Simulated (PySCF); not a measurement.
# C₂H₄OSSi: core binding energies at several levels of theory, part 2 of 4

PySCF 2.14.0. Atoms count from 0. The steps go on from the part before.

**4. Core holes by ΔSCF: PBE0, X2C**

The job: settings as JSON, then the geometry in Å.

```
{"job": {"kind": "xps", "xc": "PBE0"}, "charge": 0, "multiplicity": 1}
C      2.210823    -0.215766    -0.405175
C      1.059653    -0.278600    -0.014428
Si    -0.681337    -0.356063     0.555990
O     -1.637930    -1.026299    -0.618132
S     -1.226616     1.634330     1.134904
H      3.229521    -0.161799    -0.747799
H     -0.850881    -1.223133     1.741575
H     -1.639341    -0.607356    -1.483944
H     -0.408472     2.223520     0.235656
```

Method: delta-SCF UKS PBE0, pcX-2 on the ionised atom, pcseg-1 elsewhere, spin-free X2C.

What it wrote:

```text
ground state, core basis on atom 0 (C), 129 functions
  cycle   1  E = -842.56108830  |g| = 6.97e-01
  cycle   2  E = -842.45508555  |g| = 1.02e+00
  cycle   3  E = -842.65906653  |g| = 1.26e-01
  cycle   4  E = -842.66278708  |g| = 2.75e-02
  cycle   5  E = -842.66295916  |g| = 1.32e-02
  cycle   6  E = -842.66299531  |g| = 5.96e-03
  cycle   7  E = -842.66300611  |g| = 7.02e-04
  cycle   8  E = -842.66300708  |g| = 1.44e-04
  E(ground) = -842.66320608 Eh
hole in C 1s of atom 0
  cycle   1  E = -831.41413641  |g| = 1.51e+00
  cycle   2  E = -828.67072011  |g| = 2.38e+00
  cycle   3  E = -831.69373824  |g| = 6.25e-01
  cycle   4  E = -831.87107628  |g| = 4.82e-01
  cycle   5  E = -831.96670388  |g| = 2.03e-01
  cycle   6  E = -831.98535395  |g| = 3.03e-02
  cycle   7  E = -831.98592034  |g| = 1.53e-02
  cycle   8  E = -831.98610085  |g| = 8.63e-03
  cycle   9  E = -831.98618564  |g| = 4.36e-03
  cycle  10  E = -831.98624521  |g| = 2.70e-03
  cycle  11  E = -831.98627063  |g| = 9.86e-04
  cycle  12  E = -831.98627249  |g| = 3.06e-04
  E(ion) = -831.98648536 Eh   <S^2> = 0.8069   hole on atom = 1.000   binding energy = 290.528 eV
ground state, core basis on atom 1 (C), 129 functions
  cycle   1  E = -842.66436714  |g| = 6.23e-02
  cycle   2  E = -842.66371420  |g| = 5.62e-02
  cycle   3  E = -842.66399592  |g| = 4.54e-02
  cycle   4  E = -842.66452531  |g| = 1.80e-03
  cycle   5  E = -842.66452589  |g| = 2.90e-04
  E(ground) = -842.66457009 Eh
hole in C 1s of atom 1
  cycle   1  E = -831.43293201  |g| = 1.51e+00
  cycle   2  E = -829.76795523  |g| = 2.10e+00
  cycle   3  E = -831.82813074  |g| = 4.78e-01
  cycle   4  E = -831.94620078  |g| = 3.00e-01
  cycle   5  E = -831.98786256  |g| = 1.41e-01
  cycle   6  E = -831.99707965  |g| = 3.86e-02
  cycle   7  E = -831.99800951  |g| = 8.69e-03
  cycle   8  E = -831.99816895  |g| = 5.53e-03
  cycle   9  E = -831.99827119  |g| = 3.73e-03
  cycle  10  E = -831.99832755  |g| = 2.84e-03
  cycle  11  E = -831.99833662  |g| = 7.43e-04
  cycle  12  E = -831.99833723  |g| = 1.94e-04
  E(ion) = -831.99844466 Eh   <S^2> = 0.8074   hole on atom = 1.000   binding energy = 290.240 eV
ground state, core basis on atom 2 (Si), 140 functions
  cycle   1  E = -842.73630978  |g| = 2.12e-01
  cycle   2  E = -842.73640771  |g| = 4.09e-02
  cycle   3  E = -842.73648341  |g| = 3.04e-02
  cycle   4  E = -842.73669445  |g| = 4.37e-03
  cycle   5  E = -842.73669906  |g| = 2.14e-03
  cycle   6  E = -842.73669833  |g| = 2.92e-04
  E(ground) = -842.73657534 Eh
hole in Si 1s of atom 2
  cycle   1  E = -773.82494414  |g| = 4.39e+00
  cycle   2  E = -773.85817481  |g| = 2.09e+00
  cycle   3  E = -774.15858692  |g| = 1.13e+00
  cycle   4  E = -774.74336678  |g| = 5.42e-01
  cycle   5  E = -774.87897760  |g| = 1.94e-01
  cycle   6  E = -774.89913453  |g| = 2.57e-02
  cycle   7  E = -774.89950595  |g| = 9.06e-03
  cycle   8  E = -774.89955891  |g| = 2.04e-03
  cycle   9  E = -774.89956209  |g| = 6.14e-04
  cycle  10  E = -774.89956233  |g| = 3.62e-04
  E(ion) = -774.89944738 Eh   <S^2> = 0.7518   hole on atom = 1.000   binding energy = 1845.942 eV
hole in Si 2p of atom 2
  cycle   1  E = -838.44208064  |g| = 1.23e+00
  cycle   2  E = -838.18636390  |g| = 1.20e+00
  cycle   3  E = -838.60941961  |g| = 5.41e-01
  cycle   4  E = -838.75289634  |g| = 1.89e-01
  cycle   5  E = -838.76922184  |g| = 6.02e-02
  cycle   6  E = -838.77124361  |g| = 7.78e-03
  cycle   7  E = -838.77128126  |g| = 2.10e-03
  cycle   8  E = -838.77128441  |g| = 6.52e-04
  cycle   9  E = -838.77128549  |g| = 2.43e-04
  E(ion) = -838.77117399 Eh   <S^2> = 0.7525   hole on atom = 1.003   binding energy = 107.904 eV
  2p3/2 = 107.725 eV   2p1/2 = 108.343 eV
ground state, core basis on atom 3 (O), 129 functions
  cycle   1  E = -842.69156441  |g| = 9.09e-02
  cycle   2  E = -842.69144487  |g| = 3.62e-02
  cycle   3  E = -842.69135207  |g| = 4.26e-02
  cycle   4  E = -842.69168036  |g| = 4.92e-03
  cycle   5  E = -842.69168693  |g| = 1.35e-03
  cycle   6  E = -842.69168496  |g| = 1.81e-04
  E(ground) = -842.69164262 Eh
hole in O 1s of atom 3
  cycle   1  E = -822.10425509  |g| = 2.23e+00
  cycle   2  E = -821.78608855  |g| = 2.07e+00
  cycle   3  E = -822.85352505  |g| = 3.79e-01
  cycle   4  E = -822.85765634  |g| = 3.30e-01
  cycle   5  E = -822.91640393  |g| = 8.63e-02
  cycle   6  E = -822.92006397  |g| = 2.14e-02
  cycle   7  E = -822.92034817  |g| = 3.32e-03
  cycle   8  E = -822.92035493  |g| = 1.36e-03
  cycle   9  E = -822.92035579  |g| = 4.45e-04
  E(ion) = -822.92019421 Eh   <S^2> = 0.7579   hole on atom = 1.000   binding energy = 538.009 eV
ground state, core basis on atom 4 (S), 140 functions
  cycle   1  E = -842.79460580  |g| = 2.81e-01
  cycle   2  E = -842.79393337  |g| = 8.68e-02
  cycle   3  E = -842.79306522  |g| = 1.08e-01
  cycle   4  E = -842.79524973  |g| = 1.10e-02
  cycle   5  E = -842.79526820  |g| = 6.33e-03
  cycle   6  E = -842.79527856  |g| = 5.55e-04
  cycle   7  E = -842.79527987  |g| = 6.39e-05
  E(ground) = -842.79538845 Eh
hole in S 1s of atom 4
  cycle   1  E = -750.65778164  |g| = 5.13e+00
  cycle   2  E = -751.06296948  |g| = 2.05e+00
  cycle   3  E = -751.56257285  |g| = 7.69e-01
  cycle   4  E = -751.80144592  |g| = 3.44e-01
  cycle   5  E = -751.83785122  |g| = 2.12e-01
  cycle   6  E = -751.85950507  |g| = 4.32e-02
  cycle   7  E = -751.86026193  |g| = 1.67e-02
  cycle   8  E = -751.86037928  |g| = 3.73e-03
  cycle   9  E = -751.86038719  |g| = 4.80e-04
  E(ion) = -751.86055715 Eh   <S^2> = 0.7515   hole on atom = 1.000   binding energy = 2474.463 eV
hole in S 2p of atom 4
  cycle   1  E = -836.14677397  |g| = 1.51e+00
  cycle   2  E = -836.23106505  |g| = 1.08e+00
  cycle   3  E = -836.54715116  |g| = 2.37e-01
  cycle   4  E = -836.56039024  |g| = 1.76e-01
  cycle   5  E = -836.57365747  |g| = 5.70e-02
  cycle   6  E = -836.57524009  |g| = 1.67e-02
  cycle   7  E = -836.57535735  |g| = 3.29e-03
  cycle   8  E = -836.57536356  |g| = 5.51e-04
  cycle   9  E = -836.57536341  |g| = 2.02e-04
  E(ion) = -836.57553657 Eh   <S^2> = 0.7521   hole on atom = 1.001   binding energy = 169.251 eV
  2p3/2 = 168.940 eV   2p1/2 = 170.164 eV
```

Wall time 37 s (1 thread of Arm Neoverse V1, shared host); peak memory 0.51 GiB.

Binding energies by hole, beside the orbital energy of the ground state; the difference holds orbital relaxation and, for a density functional, its self-interaction error:

```
       hole  stands for                   environment  ΔSCF (eV; 2p as the shell's mean)  −ε (eV)   ⟨S²⟩
  C1s on C0          C0        terminal alkyne carbon                             290.53    279.1  0.807
  C1s on C1          C1                 alkyne carbon                             290.24    278.6  0.807
Si1s on Si2         Si2  silicon bonded to C, O, S, H                            1845.94   1808.1  0.752
Si2p on Si2         Si2  silicon bonded to C, O, S, H                             107.93    100.9  0.753
  O1s on O3          O3        oxygen bonded to Si, H                             538.01    523.4  0.758
  S1s on S4          S4        sulfur bonded to Si, H                            2474.46   2429.9  0.752
  S2p on S4          S4        sulfur bonded to Si, H                             169.35    161.6  0.752
```

With the spin-orbit splitting: Si2 2p3/2 107.72, 2p1/2 108.34 eV; S4 2p3/2 168.94, 2p1/2 170.16 eV. The table gives each 2p level as the mean over the whole 2p shell (two parts 2p3/2, one part 2p1/2), which differs a little from the single hole in the log.

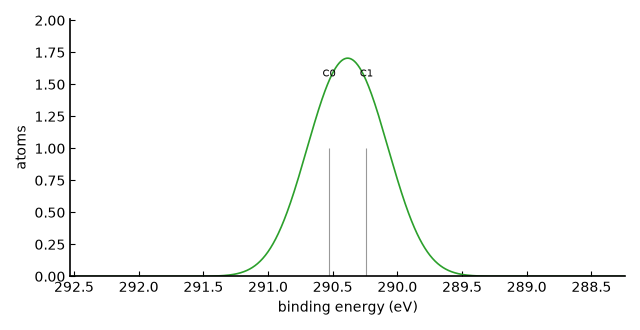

The C1s photoelectron lines, weighted by the number of atoms. Lines are broadened to a width of 0.60 eV (Gaussian).

**5. Core holes by ΔSCF: PBE, X2C**

Same as in step 4 but for these lines:

```diff
@@ -1,2 +1,2 @@
-{"job": {"kind": "xps", "xc": "PBE0"}, "charge": 0, "multiplicity": 1}
+{"job": {"kind": "xps", "xc": "PBE"}, "charge": 0, "multiplicity": 1}
 C      2.210823    -0.215766    -0.405175
```

Level: delta-SCF UKS PBE, pcX-2 on the ionised atom, pcseg-1 elsewhere, spin-free X2C.

What it wrote:

```text
ground state, core basis on atom 0 (C), 129 functions
  cycle   1  E = -842.46007432  |g| = 8.32e-01
  cycle   2  E = -841.94934393  |g| = 1.76e+00
  cycle   3  E = -842.58443816  |g| = 2.87e-01
  cycle   4  E = -842.60506214  |g| = 9.02e-02
  cycle   5  E = -842.60445862  |g| = 1.05e-01
  cycle   6  E = -842.60728660  |g| = 1.47e-02
  cycle   7  E = -842.60734906  |g| = 3.40e-03
  cycle   8  E = -842.60735122  |g| = 9.00e-04
  cycle   9  E = -842.60735094  |g| = 2.29e-04
  E(ground) = -842.60761252 Eh
hole in C 1s of atom 0
  cycle   1  E = -831.37571338  |g| = 1.52e+00
  cycle   2  E = -826.60348882  |g| = 2.79e+00
  cycle   3  E = -831.26718813  |g| = 1.00e+00
  cycle   4  E = -831.55494587  |g| = 9.11e-01
  cycle   5  E = -831.83054512  |g| = 4.34e-01
  cycle   6  E = -831.94070695  |g| = 1.17e-01
  cycle   7  E = -831.94504133  |g| = 9.22e-02
  cycle   8  E = -831.94970814  |g| = 3.05e-02
  cycle   9  E = -831.95015796  |g| = 7.26e-03
  cycle  10  E = -831.95018931  |g| = 1.58e-03
  cycle  11  E = -831.95019353  |g| = 8.44e-04
  cycle  12  E = -831.95019508  |g| = 3.84e-04
  E(ion) = -831.95047618 Eh   <S^2> = 0.7834   hole on atom = 1.000   binding energy = 289.995 eV
ground state, core basis on atom 1 (C), 129 functions
  cycle   1  E = -842.60845172  |g| = 7.78e-02
  cycle   2  E = -842.60585590  |g| = 1.04e-01
  cycle   3  E = -842.60689420  |g| = 8.28e-02
  cycle   4  E = -842.60867290  |g| = 9.84e-03
  cycle   5  E = -842.60869964  |g| = 1.44e-03
  cycle   6  E = -842.60870003  |g| = 4.23e-04
  E(ground) = -842.60875140 Eh
hole in C 1s of atom 1
  cycle   1  E = -831.39222734  |g| = 1.52e+00
  cycle   2  E = -826.63943255  |g| = 2.92e+00
  cycle   3  E = -831.23674924  |g| = 9.94e-01
  cycle   4  E = -831.60084448  |g| = 8.86e-01
  cycle   5  E = -831.88733190  |g| = 3.47e-01
  cycle   6  E = -831.95087469  |g| = 1.15e-01
  cycle   7  E = -831.95822115  |g| = 4.79e-02
  cycle   8  E = -831.95931247  |g| = 2.80e-02
  cycle   9  E = -831.95966934  |g| = 5.98e-03
  cycle  10  E = -831.95969527  |g| = 1.84e-03
  cycle  11  E = -831.95969904  |g| = 1.04e-03
  cycle  12  E = -831.95970087  |g| = 3.96e-04
  E(ion) = -831.95984465 Eh   <S^2> = 0.7824   hole on atom = 1.000   binding energy = 289.772 eV
ground state, core basis on atom 2 (Si), 140 functions
  cycle   1  E = -842.68062473  |g| = 2.71e-01
  cycle   2  E = -842.68036536  |g| = 6.63e-02
  cycle   3  E = -842.67982456  |g| = 7.12e-02
  cycle   4  E = -842.68083717  |g| = 3.52e-02
  cycle   5  E = -842.68114537  |g| = 8.67e-03
  cycle   6  E = -842.68116820  |g| = 2.07e-03
  cycle   7  E = -842.68116781  |g| = 3.41e-04
  E(ground) = -842.68102006 Eh
hole in Si 1s of atom 2
  cycle   1  E = -773.80673319  |g| = 4.42e+00
  cycle   2  E = -772.77840115  |g| = 2.72e+00
  cycle   3  E = -772.91821938  |g| = 1.73e+00
  cycle   4  E = -774.40490946  |g| = 9.23e-01
  cycle   5  E = -774.74199331  |g| = 5.11e-01
  cycle   6  E = -774.88094578  |g| = 1.18e-01
  cycle   7  E = -774.88765108  |g| = 8.07e-02
  cycle   8  E = -774.89112595  |g| = 2.16e-02
  cycle   9  E = -774.89132761  |g| = 9.09e-03
  cycle  10  E = -774.89136601  |g| = 2.58e-03
  cycle  11  E = -774.89137001  |g| = 6.15e-04
  cycle  12  E = -774.89137105  |g| = 1.99e-04
  E(ion) = -774.89123356 Eh   <S^2> = 0.7514   hole on atom = 1.000   binding energy = 1844.654 eV
hole in Si 2p of atom 2
  cycle   1  E = -838.39971290  |g| = 1.24e+00
  cycle   2  E = -837.46157323  |g| = 1.69e+00
  cycle   3  E = -838.30200300  |g| = 8.58e-01
  cycle   4  E = -838.65066709  |g| = 3.93e-01
  cycle   5  E = -838.71751180  |g| = 1.57e-01
  cycle   6  E = -838.73115943  |g| = 4.63e-02
  cycle   7  E = -838.73246334  |g| = 1.76e-02
  cycle   8  E = -838.73259433  |g| = 4.45e-03
  cycle   9  E = -838.73260486  |g| = 1.92e-03
  cycle  10  E = -838.73260688  |g| = 2.71e-04
  E(ion) = -838.73247406 Eh   <S^2> = 0.7516   hole on atom = 1.002   binding energy = 107.445 eV
  2p3/2 = 107.270 eV   2p1/2 = 107.895 eV
ground state, core basis on atom 3 (O), 129 functions
  cycle   1  E = -842.63532676  |g| = 1.14e-01
  cycle   2  E = -842.63468828  |g| = 6.54e-02
  cycle   3  E = -842.63392678  |g| = 9.03e-02
  cycle   4  E = -842.63543114  |g| = 1.95e-02
  cycle   5  E = -842.63552706  |g| = 4.20e-03
  cycle   6  E = -842.63553182  |g| = 7.11e-04
  cycle   7  E = -842.63553234  |g| = 1.40e-04
  E(ground) = -842.63551206 Eh
hole in O 1s of atom 3
  cycle   1  E = -822.05678653  |g| = 2.25e+00
  cycle   2  E = -819.33631194  |g| = 2.86e+00
  cycle   3  E = -822.42476520  |g| = 8.53e-01
  cycle   4  E = -822.53162490  |g| = 7.54e-01
  cycle   5  E = -822.74727271  |g| = 4.81e-01
  cycle   6  E = -822.86669987  |g| = 1.18e-01
  cycle   7  E = -822.87477288  |g| = 4.02e-02
  cycle   8  E = -822.87588838  |g| = 1.12e-02
  cycle   9  E = -822.87595956  |g| = 3.18e-03
  cycle  10  E = -822.87596612  |g| = 7.87e-04
  cycle  11  E = -822.87596552  |g| = 1.58e-04
  E(ion) = -822.87576155 Eh   <S^2> = 0.7565   hole on atom = 1.000   binding energy = 537.690 eV
ground state, core basis on atom 4 (S), 140 functions
  cycle   1  E = -842.73985528  |g| = 3.57e-01
  cycle   2  E = -842.73817442  |g| = 1.16e-01
  cycle   3  E = -842.73221928  |g| = 2.05e-01
  cycle   4  E = -842.74034320  |g| = 3.22e-02
  cycle   5  E = -842.74050705  |g| = 1.97e-02
  cycle   6  E = -842.74060150  |g| = 2.33e-03
  cycle   7  E = -842.74060571  |g| = 3.52e-04
  E(ground) = -842.74074060 Eh
hole in S 1s of atom 4
  cycle   1  E = -750.64418290  |g| = 5.17e+00
  cycle   2  E = -748.51239162  |g| = 2.89e+00
  cycle   3  E = -734.86149101  |g| = 3.43e+00
  cycle   4  E = -751.71793345  |g| = 4.63e-01
  cycle   5  E = -751.21490280  |g| = 1.11e+00
  cycle   6  E = -751.84540289  |g| = 1.35e-01
  cycle   7  E = -751.84972038  |g| = 1.10e-01
  cycle   8  E = -751.85563864  |g| = 4.29e-02
  cycle   9  E = -751.85643299  |g| = 1.17e-02
  cycle  10  E = -751.85650409  |g| = 3.07e-03
  cycle  11  E = -751.85650921  |g| = 9.13e-04
  cycle  12  E = -751.85650866  |g| = 9.40e-05
  E(ion) = -751.85671777 Eh   <S^2> = 0.7512   hole on atom = 1.000   binding energy = 2473.080 eV
hole in S 2p of atom 4
  cycle   1  E = -836.10455117  |g| = 1.53e+00
  cycle   2  E = -833.87280070  |g| = 1.99e+00
  cycle   3  E = -834.11417324  |g| = 1.90e+00
  cycle   4  E = -836.43279684  |g| = 3.92e-01
  cycle   5  E = -836.51195074  |g| = 2.27e-01
  cycle   6  E = -836.52951697  |g| = 1.35e-01
  cycle   7  E = -836.53583321  |g| = 4.65e-02
  cycle   8  E = -836.53691445  |g| = 8.97e-03
  cycle   9  E = -836.53692242  |g| = 7.91e-03
  cycle  10  E = -836.53695498  |g| = 2.36e-03
  cycle  11  E = -836.53695689  |g| = 2.64e-04
  E(ion) = -836.53717026 Eh   <S^2> = 0.7513   hole on atom = 1.001   binding energy = 168.808 eV
  2p3/2 = 168.515 eV   2p1/2 = 169.753 eV
```

Wall time 19 s (1 thread of Arm Neoverse V1, shared host); peak memory 0.51 GiB.

Binding energies by hole, beside the orbital energy of the ground state; the difference holds orbital relaxation and, for a density functional, its self-interaction error:

```
       hole  stands for                   environment  ΔSCF (eV; 2p as the shell's mean)  −ε (eV)   ⟨S²⟩
  C1s on C0          C0        terminal alkyne carbon                             290.00    269.7  0.783
  C1s on C1          C1                 alkyne carbon                             289.77    269.3  0.782
Si1s on Si2         Si2  silicon bonded to C, O, S, H                            1844.65   1784.9  0.751
Si2p on Si2         Si2  silicon bonded to C, O, S, H                             107.48     95.3  0.752
  O1s on O3          O3        oxygen bonded to Si, H                             537.69    511.0  0.756
  S1s on S4          S4        sulfur bonded to Si, H                            2473.08   2403.0  0.751
  S2p on S4          S4        sulfur bonded to Si, H                             168.93    154.9  0.751
```

With the spin-orbit splitting: Si2 2p3/2 107.27, 2p1/2 107.90 eV; S4 2p3/2 168.51, 2p1/2 169.75 eV. The table gives each 2p level as the mean over the whole 2p shell (two parts 2p3/2, one part 2p1/2), which differs a little from the single hole in the log.

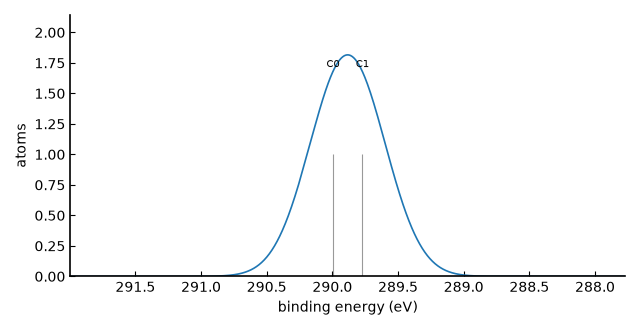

The C1s photoelectron lines, weighted by the number of atoms. Lines are broadened to a width of 0.60 eV (Gaussian).

[end of part 2 of 4]
